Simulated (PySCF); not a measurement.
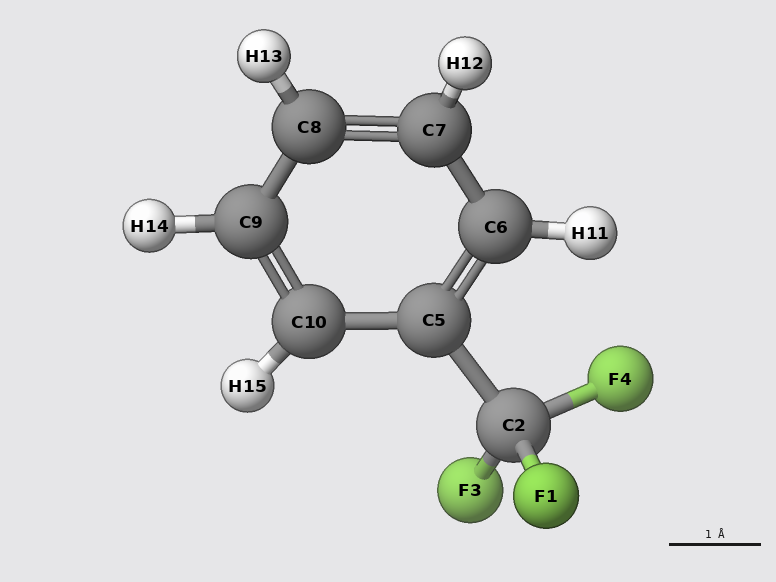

The atoms are numbered. Geometry: a frame of a GFN2-xTB molecular-dynamics simulation, not a minimum.

Give the bond lengths.

```
   bond  length (Å)     order
  F1–C2       1.311    single
  C2–F3       1.288    single
  C2–F4       1.393    single
  C2–C5       1.517    single
  C5–C6       1.367  aromatic
 C5–C10       1.385  aromatic
  C6–C7       1.359  aromatic
 C6–H11       1.055    single
  C7–C8       1.395  aromatic
 C7–H12       0.977    single
  C8–C9       1.364  aromatic
 C8–H13       1.027    single
 C9–C10       1.364  aromatic
 C9–H14       1.127    single
C10–H15       1.033    single
```

Timing: the PBE0/pcSseg-1 NMR shielding run behind this (15 atoms in its input) needed 79 s of wall time on one thread (processor not recorded).
